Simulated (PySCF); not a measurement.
# CH$_{5}$Ge$_{2}$NO: geometry relaxation

System: CH$_{5}$Ge$_{2}$NO.
Method: PBE0-D3(BJ)/def2-SVP geometry optimisation, gas phase (PySCF 2.14.0).

It belongs to a series of runs on one base structure; here: H on Ge replaced by CN.

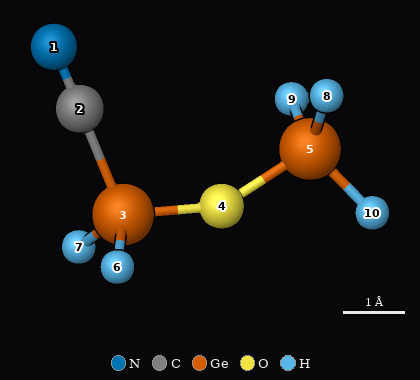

The structure as given in the input (ball-and-stick view, seen at a tilt; atoms are numbered from 1 in the order of the input). Sticks mark near contacts.

The input:
```
{"job": {"xc": "PBE0", "basis": "def2-SVP", "d3": "d3bj", "grid": 1, "shake": 0.01, "kind": "geom"}, "charge": 0, "multiplicity": 1}
N      2.088540     2.396950    -0.359170
C      1.795050     1.306140    -0.416700
Ge     1.307380    -0.558890    -0.502150
O     -0.303560    -0.735120    -0.077310
Ge    -1.845970    -0.121790     0.556900
H      1.453590    -1.038120    -1.911870
H      2.146860    -1.313950     0.525370
H     -2.268930     1.006200    -0.336520
H     -1.590790     0.359320     1.989240
H     -2.731740    -1.321660     0.511150
```

The first line tells a small driver script what to run in PySCF; the rest is the geometry in Å.

Machine: 1 CPU thread, shared host.

Command:
```bash
OMP_NUM_THREADS=1 python <driver script> task.json out
```

The program's output:
```
step   0  E = -4323.72745931  max force = 0.074010
step   1  E = -4323.73295674  max force = 0.037212
step   2  E = -4323.73580803  max force = 0.013384
step   3  E = -4323.73640521  max force = 0.004352
step   4  E = -4323.73658307  max force = 0.004637
step   5  E = -4323.73681848  max force = 0.003060
step   6  E = -4323.73685706  max force = 0.000870
step   7  E = -4323.73686934  max force = 0.000380
optimisation converged
```

Trajectory as extended XYZ (Å, eV, eV/Å), 8 frames, from step=0 to step=7:
```
10
Properties=species:S:1:pos:R:3:forces:R:3 step=0 energy=-117654.61694
N     2.0885    2.3969   -0.3592    0.9894   3.8058   0.2046
C     1.7951    1.3061   -0.4167   -0.9025  -3.6448  -0.2215
Ge    1.3074   -0.5589   -0.5021    1.8072   0.1604   0.0570
O    -0.3036   -0.7351   -0.0773   -2.3142  -0.2985   0.5586
Ge   -1.8460   -0.1218    0.5569    0.8921   0.1003   0.3394
H     1.4536   -1.0381   -1.9119    0.2528  -0.1372  -0.6761
H     2.1469   -1.3139    0.5254    0.2440   0.0108   0.0244
H    -2.2689    1.0062   -0.3365   -0.3116   0.5045  -0.3909
H    -1.5908    0.3593    1.9892   -0.0548   0.0507   0.1204
H    -2.7317   -1.3217    0.5111   -0.6024  -0.5520  -0.0159
10
Properties=species:S:1:pos:R:3:forces:R:3 step=1 energy=-117654.76653
N     2.0794    2.3526   -0.3667   -0.1345  -0.2689  -0.0220
C     1.7656    1.2358   -0.4327    0.1076   0.2515   0.0309
Ge    1.3324   -0.6475   -0.5267   -1.4261  -0.1583   0.2709
O    -0.4119   -0.8708   -0.0697    1.9135  -0.0995  -0.6000
Ge   -1.8251   -0.0484    0.5920   -0.4550   0.0968   0.0512
H     1.5362   -1.0952   -1.9903   -0.0949   0.0590   0.2492
H     2.2396   -1.3614    0.4880   -0.1236   0.0299  -0.0575
H    -2.2513    1.1196   -0.3353    0.0911  -0.1319   0.0989
H    -1.5219    0.4643    2.0158    0.0198  -0.0079  -0.0537
H    -2.8949   -1.1703    0.6106    0.1020   0.2293   0.0322
10
Properties=species:S:1:pos:R:3:forces:R:3 step=2 energy=-117654.84412
N     1.9716    2.3566   -0.3395   -0.0690  -0.0216  -0.0018
C     1.6997    1.2314   -0.4139    0.1061   0.0550   0.0055
Ge    1.3180   -0.6609   -0.5232   -0.6882  -0.0351   0.1782
O    -0.3812   -0.9097   -0.0895    0.5888  -0.0973  -0.1963
Ge   -1.7853   -0.0505    0.5768   -0.0832   0.1147   0.0433
H     1.5187   -1.0984   -1.9735    0.0299  -0.0010  -0.0282
H     2.2134   -1.3689    0.4938    0.0420  -0.0068   0.0134
H    -2.1596    1.1185   -0.3529    0.0299  -0.0082  -0.0151
H    -1.4475    0.4677    1.9872    0.0271  -0.0130  -0.0018
H    -2.8996   -1.1072    0.6199    0.0166   0.0133   0.0028
10
Properties=species:S:1:pos:R:3:forces:R:3 step=3 energy=-117654.86037
N     1.8643    2.3565   -0.3125   -0.0446   0.0560   0.0085
C     1.6366    1.2228   -0.3955    0.0846  -0.0367  -0.0087
Ge    1.2963   -0.6799   -0.5186    0.1082   0.0614  -0.0037
O    -0.3744   -0.9509   -0.1023   -0.2238  -0.1810   0.0181
Ge   -1.7527   -0.0426    0.5666    0.0081   0.1268   0.0379
H     1.5231   -1.1012   -1.9708    0.0384  -0.0021  -0.0232
H     2.2071   -1.3716    0.4998    0.0309   0.0058  -0.0128
H    -2.0751    1.1290   -0.3764    0.0021   0.0068  -0.0122
H    -1.3740    0.4706    1.9679    0.0037  -0.0091  -0.0005
H    -2.9030   -1.0539    0.6268   -0.0077  -0.0278  -0.0034
10
Properties=species:S:1:pos:R:3:forces:R:3 step=4 energy=-117654.86521
N     1.8116    2.3552   -0.2997   -0.0385   0.0355   0.0083
C     1.6104    1.2167   -0.3877    0.0609  -0.0385  -0.0082
Ge    1.2902   -0.6910   -0.5178    0.1691   0.0941  -0.0231
O    -0.3802   -0.9753   -0.1072   -0.2384  -0.1574   0.0248
Ge   -1.7408   -0.0358    0.5635    0.0367   0.0869   0.0149
H     1.5367   -1.1024   -1.9707    0.0115  -0.0045  -0.0081
H     2.2124   -1.3715    0.4984    0.0092  -0.0022  -0.0044
H    -2.0394    1.1374   -0.3853   -0.0038   0.0061  -0.0037
H    -1.3439    0.4720    1.9613   -0.0026  -0.0023   0.0029
H    -2.9089   -1.0267    0.6304   -0.0041  -0.0179  -0.0033
10
Properties=species:S:1:pos:R:3:forces:R:3 step=5 energy=-117654.87162
N     1.6294    2.3469   -0.2535   -0.0032  -0.0180   0.0032
C     1.5223    1.1969   -0.3606    0.0025  -0.0172  -0.0047
Ge    1.2753   -0.7224   -0.5156    0.1574   0.0798  -0.0279
O    -0.3998   -1.0552   -0.1264   -0.0941  -0.0217   0.0035
Ge   -1.6922   -0.0128    0.5494    0.0341  -0.0326  -0.0185
H     1.5714   -1.1063   -1.9685   -0.0375  -0.0067   0.0146
H     2.2201   -1.3752    0.4996   -0.0339  -0.0098   0.0095
H    -1.9187    1.1646   -0.4137   -0.0113   0.0038   0.0142
H    -1.2438    0.4759    1.9379   -0.0103   0.0123   0.0037
H    -2.9159   -0.9338    0.6366   -0.0037   0.0102   0.0025
10
Properties=species:S:1:pos:R:3:forces:R:3 step=6 energy=-117654.87267
N     1.6580    2.3481   -0.2584   -0.0063  -0.0136   0.0033
C     1.5395    1.1992   -0.3642    0.0059  -0.0063  -0.0023
Ge    1.2805   -0.7171   -0.5168    0.0448   0.0356  -0.0017
O    -0.3985   -1.0448   -0.1272   -0.0279  -0.0046  -0.0121
Ge   -1.6987   -0.0154    0.5503    0.0247  -0.0208  -0.0072
H     1.5662   -1.1077   -1.9692   -0.0192  -0.0025   0.0072
H     2.2150   -1.3784    0.5016   -0.0165  -0.0046   0.0059
H    -1.9392    1.1639   -0.4072   -0.0033   0.0032   0.0052
H    -1.2588    0.4764    1.9407   -0.0028   0.0064   0.0012
H    -2.9159   -0.9455    0.6356    0.0006   0.0072   0.0006
10
Properties=species:S:1:pos:R:3:forces:R:3 step=7 energy=-117654.87300
N     1.6552    2.3460   -0.2536   -0.0019  -0.0032   0.0034
C     1.5404    1.1971   -0.3619    0.0058   0.0014  -0.0009
Ge    1.2816   -0.7175   -0.5173   -0.0086  -0.0067   0.0102
O    -0.4002   -1.0461   -0.1335    0.0020   0.0100  -0.0195
Ge   -1.6953   -0.0138    0.5476    0.0040  -0.0083   0.0063
H     1.5648   -1.1096   -1.9691   -0.0020   0.0002  -0.0001
H     2.2068   -1.3838    0.5058   -0.0014   0.0002   0.0015
H    -1.9366    1.1684   -0.4061    0.0008   0.0019  -0.0004
H    -1.2531    0.4771    1.9379    0.0015   0.0019  -0.0005
H    -2.9157   -0.9392    0.6353   -0.0001   0.0028   0.0001
```

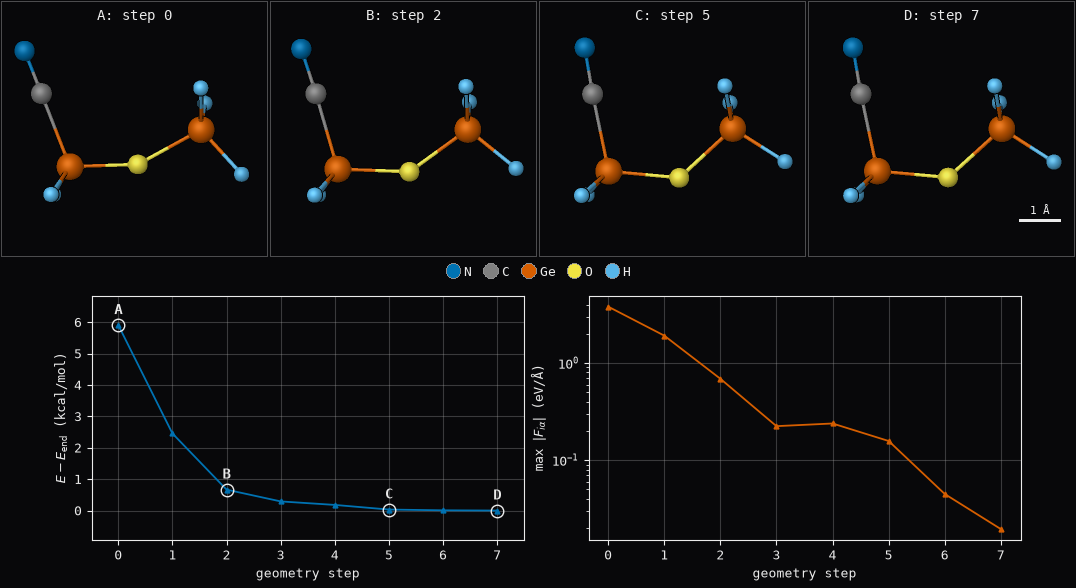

Frames of the relaxation (ball-and-stick view, seen at a tilt) above the curves, on which the letters mark them (steps are counted from 0).

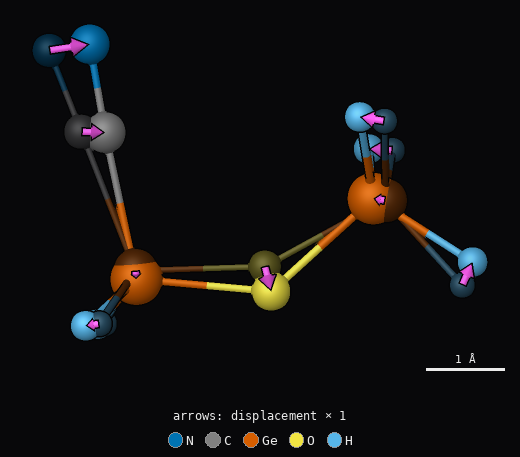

Start (faint) and end (solid) with the displacements as pink arrows, at true length (ball-and-stick view, seen at a tilt). The two geometries are laid on each other by the best rigid fit. N1 moves most after the best rigid fit: 0.53 Å. By element the largest moves are N 0.53 Å, O 0.34 Å, H 0.33 Å, C 0.31 Å, Ge 0.16 Å. Distances before and after: Ge3–O4 1.675 → 1.756 Å, Ge5–H10 1.492 → 1.534 Å, Ge5–H8 1.500 → 1.538 Å, Ge3–H6 1.496 → 1.530 Å. Among the angles that change: Ge3–O4–Ge5 152.7° → 131.9°, H8–Ge5–H10 114.8° → 112.0°, O4–Ge3–H7 107.8° → 110.6°. After 7 geometry steps the energy has fallen by 5.90 kcal/mol. The largest force component goes from 3.8 to 0.019 eV/Å. (Atoms are counted from 1 in the order of the input.)

Key numbers:

```tsv
quantity	value
outcome	converged
total energy	−4323.736869 hartree
dipole moment	2.47 D
point group	C1
wall time	62 s
peak memory	0.56 GiB
```

Hardware used: one thread of Intel Xeon Platinum 8488C. The machine was shared with other jobs.
